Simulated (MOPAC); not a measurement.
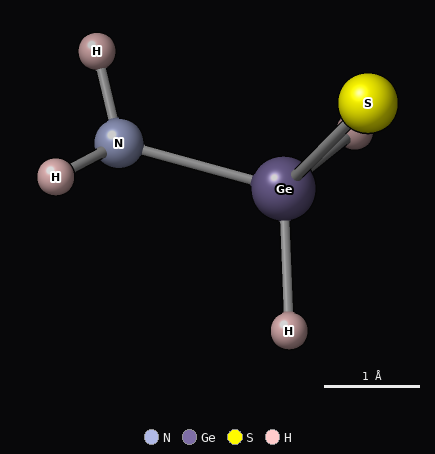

Figure 1. The structure as given in the input (ball-and-stick view, seen at an oblique angle). Sticks mark near contacts. Bond lengths as drawn: Ge–H 1.51 Å, Ge–N 1.80 Å, Ge–S 2.24 Å and H–N 1.01 Å.

# Property calculation, with input and output: GeNH₄S

System: GeNH₄S, multiplicity 2, SMILES [NH2][GeH2][S].
Method: PM6, unrestricted (MOPAC 23.2.5).

The geometry was optimised with PM6.

The input (geh4ns.mop):
```
PM6 SPIN PL PI 1SCF DOUBLET UHF AUX(PRECISION=9) THREADS=1
properties of GeH4NS

N      0.000000 1     0.000000 1     0.000000 1
Ge     1.803161 1     0.000000 1     0.000000 1
S      2.569147 1     2.100452 1     0.000000 1
H     -0.491604 1     0.341448 1     0.816227 1
H     -0.491392 1     0.341213 1    -0.816433 1
H      2.270153 1    -0.615709 1    -1.298248 1
H      2.270657 1    -0.616711 1     1.297565 1
```

Run on 1 thread of Arm Neoverse N1, 54 GiB of memory available, shared host.

Launched with:
```bash
mopac geh4ns.mop
```

What the program printed:
```
MOPAC v23.2.5
PM6 CALCULATION RESULTS

 *  PM6        - The PM6 Hamiltonian to be used
 *  DOUBLET    - SPIN STATE DEFINED AS A DOUBLET
 *  UHF        - UNRESTRICTED HARTREE-FOCK CALCULATION
 *  1SCF       - DO 1 SCF AND THEN STOP
 *  THREADS=1  - MULTI-THREADING NOT USED
 *  AUX        - OUTPUT AUXILIARY INFORMATION
 *  SPIN       - FINAL UHF SPIN MATRIX TO BE PRINTED
 *  PI         - BONDS MATRIX, SPLIT INTO SIGMA-PI-DELL COMPONENTS, TO BE PRINTED
 *  PL         - MONITOR CONVERGENCE IN DENSITY MATRIX
PM6 SPIN PL PI 1SCF DOUBLET UHF AUX(PRECISION=9) THREADS=1
 properties of GeH4NS

   ATOM   CHEMICAL          X               Y               Z
  NUMBER   SYMBOL      (ANGSTROMS)     (ANGSTROMS)     (ANGSTROMS)

     1       N          0.00000000  *   0.00000000  *   0.00000000  *
     2      Ge          1.80316100  *   0.00000000  *   0.00000000  *
     3       S          2.56914700  *   2.10045200  *   0.00000000  *
     4       H         -0.49160400  *   0.34144800  *   0.81622700  *
     5       H         -0.49139200  *   0.34121300  *  -0.81643300  *
     6       H          2.27015300  *  -0.61570900  *  -1.29824800  *
     7       H          2.27065700  *  -0.61671100  *   1.29756500  *

          CARTESIAN COORDINATES

    NO.       ATOM           X           Y           Z

     1         N          0.0000      0.0000      0.0000
     2        Ge          1.8032      0.0000      0.0000
     3         S          2.5691      2.1005      0.0000
     4         H         -0.4916      0.3414      0.8162
     5         H         -0.4914      0.3412     -0.8164
     6         H          2.2702     -0.6157     -1.2982
     7         H          2.2707     -0.6167      1.2976

           Empirical Formula: H4 N Ge S  =     7 atoms

      MOLECULAR POINT GROUP   :   Cs

 DOUBLET STATE CALCULATION

          UHF CALCULATION, NO. OF ALPHA ELECTRONS =   10
                           NO. OF BETA  ELECTRONS =    9
 ITERATION   1 PLS= 0.100E+01 0.000E+00 ENERGY     2417.083836 DELTAE 2317.0838364
 ITERATION   2 PLS= 0.228E+00 0.576E+00 ENERGY       49.385242 DELTAE-2367.6985941
 ITERATION   3 PLS= 0.156E-01 0.267E-01 ENERGY       42.484216 DELTAE   -6.9010264
 ITERATION   4 PLS= 0.110E-01 0.203E-01 ENERGY       25.669526 DELTAE  -16.8146904
 ITERATION   5 PLS= 0.738E-02 0.116E-01 ENERGY       31.060261 DELTAE    5.3907356
 ITERATION   6 PLS= 0.453E-02 0.619E-02 ENERGY       30.602173 DELTAE   -0.4580879
 ITERATION   7 PLS= 0.329E-02 0.401E-02 ENERGY       29.825973 DELTAE   -0.7762005
 ITERATION   8 PLS= 0.782E-03 0.146E-02 ENERGY       30.318078 DELTAE    0.4921056
 ITERATION   9 PLS= 0.517E-03 0.614E-03 ENERGY       30.312769 DELTAE   -0.0053098
 ITERATION  10 PLS= 0.477E-03 0.389E-03 ENERGY       30.298103 DELTAE   -0.0146655
 ITERATION  11 PLS= 0.182E-03 0.315E-03 ENERGY       30.304961 DELTAE    0.0068576
 ITERATION  12 PLS= 0.156E-03 0.278E-03 ENERGY       30.304104 DELTAE   -0.0008571
 ITERATION  13 PLS= 0.135E-03 0.249E-03 ENERGY       30.287032 DELTAE   -0.0170718
 ITERATION  14 PLS= 0.692E-04 0.951E-04 ENERGY       30.301263 DELTAE    0.0142311
 ITERATION  15 PLS= 0.332E-04 0.485E-04 ENERGY       30.301212 DELTAE   -0.0000512
 ITERATION  16 PLS= 0.221E-04 0.502E-04 ENERGY       30.300971 DELTAE   -0.0002410
 ITERATION  17 PLS= 0.179E-04 0.436E-04 ENERGY       30.301096 DELTAE    0.0001253

 -------------------------------------------------------------------------------
 PM6 SPIN PL PI 1SCF DOUBLET UHF AUX(PRECISION=9) THREADS=1
 properties of GeH4NS

     1SCF WAS SPECIFIED, SO BFGS WAS NOT USED
     SCF FIELD WAS ACHIEVED

                              PM6 CALCULATION

          FINAL HEAT OF FORMATION =         30.30108 KCAL/MOL =     126.77973 KJ/MOL

          COSMO AREA              =        114.24 SQUARE ANGSTROMS
          COSMO VOLUME            =        103.53 CUBIC ANGSTROMS

          IONIZATION POTENTIAL    =          9.060174 EV
          ALPHA SOMO LUMO (EV)    =         -9.324 -0.492
          BETA  SOMO LUMO (EV)    =         -9.060 -2.263
          NO. OF ALPHA ELECTRONS  =         10
          NO. OF BETA  ELECTRONS  =          9
          MOLECULAR WEIGHT        =        122.6883         POINT GROUP:  Cs

          MOLECULAR DIMENSIONS (Angstroms)

            Atom       Atom       Distance
            H     4    S     3     3.62333
            H     5    H     7     3.32837
            S     3    H     6     2.73090

          SCF CALCULATIONS        =          1

          WALL-CLOCK TIME         =      0.016 SECONDS
          COMPUTATION TIME        =      0.015 SECONDS

   ATOM   CHEMICAL          X               Y               Z
  NUMBER   SYMBOL      (ANGSTROMS)     (ANGSTROMS)     (ANGSTROMS)

     1       N          0.00000000  *   0.00000000  *   0.00000000  *
     2      Ge          1.80316100  *   0.00000000  *   0.00000000  *
     3       S          2.56914700  *   2.10045200  *   0.00000000  *
     4       H         -0.49160400  *   0.34144800  *   0.81622700  *
     5       H         -0.49139200  *   0.34121300  *  -0.81643300  *
     6       H          2.27015300  *  -0.61570900  *  -1.29824800  *
     7       H          2.27065700  *  -0.61671100  *   1.29756500  *

                             CARTESIAN COORDINATES

   1    N        0.000000000     0.000000000     0.000000000
   2   Ge        1.803161000     0.000000000     0.000000000
   3    S        2.569147000     2.100452000     0.000000000
   4    H       -0.491604000     0.341448000     0.816227000
   5    H       -0.491392000     0.341213000    -0.816433000
   6    H        2.270153000    -0.615709000    -1.298248000
   7    H        2.270657000    -0.616711000     1.297565000

           Empirical Formula: H4 N Ge S  =     7 atoms

      MOLECULAR POINT GROUP   :   Cs

          ALPHA EIGENVALUES
 -30.16084 -29.27284 -19.07263 -16.73210 -13.69420 -12.42734 -11.69467 -10.21845
  -9.64581  -9.32398  -0.49197   0.67098   0.95704   0.96762   1.12728   1.22008
   1.29165   2.53002   2.53797   5.68125   6.75938

           BETA EIGENVALUES
 -30.13868 -24.64352 -18.81177 -16.73394 -13.63278 -12.16877 -11.45038  -9.32432
  -9.06017  -2.26255  -0.23482   0.63150   0.91230   1.09030   1.18759   1.22127
   1.24738   2.61604   2.62398   5.66991   6.74997

              NET ATOMIC CHARGES AND DIPOLE CONTRIBUTIONS

  ATOM NO.   TYPE          CHARGE      No. of ELECS.   s-Pop       p-Pop       d-Pop
    1          N          -0.694976        5.6950     1.55501     4.13996
    2         Ge           0.498898        3.5011     1.16529     2.33581
    3          S          -0.383811        6.3838     1.97360     4.35377     0.05644
    4          H           0.235944        0.7641     0.76406
    5          H           0.235931        0.7641     0.76407
    6          H           0.053993        0.9460     0.94601
    7          H           0.054020        0.9460     0.94598
 DIPOLE           X         Y         Z       TOTAL
 POINT-CHG.    -0.351    -3.418    -0.000     3.436
 HYBRID        -0.391     1.802    -0.000     1.844
 SUM           -0.743    -1.616    -0.000     1.779

          ATOMIC ORBITAL ELECTRON POPULATIONS

     Atom    s        px        py        pz      x^2-y^2     xz        z^2       yz        xy
    1  N   1.55501   1.22195   1.71816   1.19985
    2 Ge   1.16529   0.65130   0.71979   0.96472
    3  S   1.97360   1.88782   1.45254   1.01341   0.02026   0.00025   0.01135   0.00286   0.02172
    4  H   0.76406
    5  H   0.76407
    6  H   0.94601
    7  H   0.94598

          SIGMA-PI BOND-ORDER MATRIX

                 S-SIGMA    P-SIGMA      P-PI     S-SIGMA    P-SIGMA      P-PI
                  N  1       N  1       N  1      Ge  2      Ge  2      Ge  2
------------------------------------------------------------------------------
 S-SIGMA  N  1   0.630439
 P-SIGMA  N  1   0.000000   2.138245
   P-PI   N  1   0.000000   0.000000   0.169738
 S-SIGMA Ge  2   0.022127   0.167616   0.012776   0.952134
 P-SIGMA Ge  2   0.199244   0.438196   0.004695   0.000000   2.541209
   P-PI  Ge  2   0.002205   0.009275   0.133763   0.000000   0.000000   0.199678
 S-SIGMA  S  3   0.000232   0.001186   0.001060   0.002648   0.031443   0.000002
 P-SIGMA  S  3   0.000167   0.057595   0.006732   0.138287   0.562120   0.000976
   P-PI   S  3   0.005473   0.001642   0.006416   0.001003   0.000420   0.047077
 D-SIGMA  S  3   0.000000   0.000000   0.000000   0.000000   0.000000   0.000000
   D-PI   S  3   0.000000   0.000000   0.000000   0.000000   0.000000   0.000000
  D-DELL  S  3   0.000000   0.000000   0.000000   0.000000   0.000000   0.000000
 S-SIGMA  H  4   0.198274   0.726831   0.002142   0.000011   0.004017   0.003148
 S-SIGMA  H  5   0.198264   0.726854   0.002142   0.000011   0.004012   0.003150
 S-SIGMA  H  6   0.002227   0.004523   0.000006   0.303777   0.648582   0.000040
 S-SIGMA  H  7   0.002227   0.004527   0.000006   0.303878   0.648481   0.000042

                 S-SIGMA    P-SIGMA      P-PI     D-SIGMA      D-PI      D-DELL
                  S  3       S  3       S  3       S  3       S  3       S  3
------------------------------------------------------------------------------
 S-SIGMA  S  3   0.036615
 P-SIGMA  S  3   0.000000   0.778478
   P-PI   S  3   0.000000   0.000000   0.076731
 D-SIGMA  S  3   0.000000   0.000000   0.000000   0.000000
   D-PI   S  3   0.000000   0.000000   0.000000   0.000000   0.000000
  D-DELL  S  3   0.000000   0.000000   0.000000   0.000000   0.000000   0.000000
 S-SIGMA  H  4   0.000022   0.000074   0.000845   0.000000   0.000000   0.000000
 S-SIGMA  H  5   0.000022   0.000075   0.000843   0.000000   0.000000   0.000000
 S-SIGMA  H  6   0.000000   0.006216   0.006511   0.000000   0.000000   0.000000
 S-SIGMA  H  7   0.000000   0.006236   0.006501   0.000000   0.000000   0.000000

                 S-SIGMA    S-SIGMA    S-SIGMA    S-SIGMA
                  H  4       H  5       H  6       H  7
------------------------------------------------------
 S-SIGMA  H  4   0.944289
 S-SIGMA  H  5   0.000848   0.944295
 S-SIGMA  H  6   0.008053   0.000024   0.986316
 S-SIGMA  H  7   0.000024   0.008052   0.006358   0.986330

                    (SZ)    =    0.500000
                    (S**2)  =    0.756209

          SPIN DENSITY MATRIX

               S  N  1   PX  N  1   PY  N  1   PZ  N  1    S Ge  2   PX Ge  2
 ------------------------------------------------------------------------------
  S  N    1  -0.001439
 PX  N    1  -0.000362  -0.004466
 PY  N    1   0.000850  -0.005791  -0.013339
 PZ  N    1  -0.000000  -0.000000   0.000000  -0.001013
  S Ge    2  -0.000663   0.004325   0.008199  -0.000001  -0.004829
 PX Ge    2  -0.001394   0.000951   0.004328  -0.000000  -0.004719  -0.002694
 PY Ge    2  -0.005545   0.007379   0.024615  -0.000001  -0.003037  -0.007709
 PZ Ge    2  -0.000001   0.000003   0.000008   0.001036   0.000003   0.000000
  S  S    3  -0.001238  -0.000280   0.002310  -0.000000  -0.005141  -0.006121
 PX  S    3  -0.004595  -0.003818   0.001090  -0.000000   0.006516  -0.007407
 PY  S    3  -0.000880   0.003201   0.007910  -0.000000   0.008114   0.004668
 PZ  S    3  -0.000016  -0.000025  -0.000004   0.001508   0.000019  -0.000006
 X2  S    3   0.001465  -0.000936  -0.004242   0.000000   0.002829   0.004071
 XZ  S    3   0.000000   0.000001  -0.000000  -0.000132  -0.000000   0.000000
 Z2  S    3   0.000850  -0.001643  -0.004574  -0.000000   0.001625   0.002007
 YZ  S    3   0.000001   0.000001  -0.000001  -0.000403  -0.000001   0.000001
 XY  S    3   0.000894   0.004638   0.006140   0.000000  -0.003753  -0.000482
  S  H    4   0.000552   0.000158  -0.000481   0.000062   0.000015   0.000316
  S  H    5   0.000552   0.000159  -0.000478  -0.000062   0.000015   0.000316
  S  H    6   0.000275  -0.001158  -0.001799   0.000481   0.002523   0.003020
  S  H    7   0.000280  -0.001151  -0.001799  -0.000480   0.002520   0.003023

              PY Ge  2   PZ Ge  2    S  S  3   PX  S  3   PY  S  3   PZ  S  3
 ------------------------------------------------------------------------------
 PY Ge    2  -0.028505
 PZ Ge    2  -0.000010  -0.010925
  S  S    3  -0.017270  -0.000003   0.005956
 PX  S    3   0.007163   0.000005  -0.005751   0.014589
 PY  S    3   0.011985  -0.000003  -0.015560   0.015489   0.040992
 PZ  S    3  -0.000020  -0.052292   0.000007  -0.000049   0.000139   0.977438
 X2  S    3   0.010255   0.000003  -0.005308   0.009743  -0.017845   0.000008
 XZ  S    3   0.000002   0.001148  -0.000001   0.000001  -0.000003  -0.006997
 Z2  S    3   0.008669   0.000004  -0.000295  -0.002143  -0.009518   0.000004
 YZ  S    3   0.000004   0.005030  -0.000000   0.000002  -0.000010  -0.030927
 XY  S    3  -0.010065  -0.000004   0.004786   0.030739   0.002361   0.000002
  S  H    4   0.002483   0.000947   0.000439   0.001992   0.000322   0.004429
  S  H    5   0.002479  -0.000946   0.000438   0.001992   0.000322  -0.004412
  S  H    6   0.005928  -0.004799  -0.001520   0.001903   0.002438   0.094937
  S  H    7   0.005933   0.004797  -0.001522   0.001911   0.002403  -0.094860

              X2  S  3   XZ  S  3   Z2  S  3   YZ  S  3   XY  S  3    S  H  4
 ------------------------------------------------------------------------------
 X2  S    3  -0.004641
 XZ  S    3  -0.000000   0.000032
 Z2  S    3  -0.002730  -0.000000  -0.002070
 YZ  S    3  -0.000001   0.000155  -0.000001   0.000744
 XY  S    3   0.000958   0.000000   0.002272   0.000001  -0.006534
  S  H    4  -0.000650  -0.000129  -0.000443  -0.000462  -0.000284   0.000625
  S  H    5  -0.000649   0.000128  -0.000441   0.000461  -0.000285  -0.000176
  S  H    6  -0.002904  -0.001131  -0.002503  -0.005149   0.001280   0.000538
  S  H    7  -0.002907   0.001129  -0.002503   0.005143   0.001279  -0.000714

               S  H  5    S  H  6    S  H  7
 ------------------------------------------
  S  H    5   0.000626
  S  H    6  -0.000712   0.019744
  S  H    7   0.000536  -0.013196   0.019709

          ATOMIC ORBITAL SPIN POPULATIONS

    Atom   Total    s     px     py     pz   x^2-y^2  xz     z^2    yz     xy
         Atomic
    1  N -0.0203 -0.001 -0.004 -0.013 -0.001
    2 Ge -0.0470 -0.005 -0.003 -0.029 -0.011
    3  S  1.0265  0.006  0.015  0.041  0.977 -0.005  0.000 -0.002  0.001 -0.007
    4  H  0.0006  0.001
    5  H  0.0006  0.001
    6  H  0.0197  0.020
    7  H  0.0197  0.020

 *                    *
 * JOB ENDED NORMALLY *
 *                    *

 TOTAL JOB TIME:             0.03 SECONDS

 == MOPAC DONE ==
```

Results in brief:

```csv
quantity,value
outcome,converged
heat of formation,30.30 kcal/mol
basis functions,21
⟨S²⟩,0.756
dipole moment,1.78 D
peak memory,0.12 GiB
```

Remarks:

MOPAC's energies along a path are heats of formation.
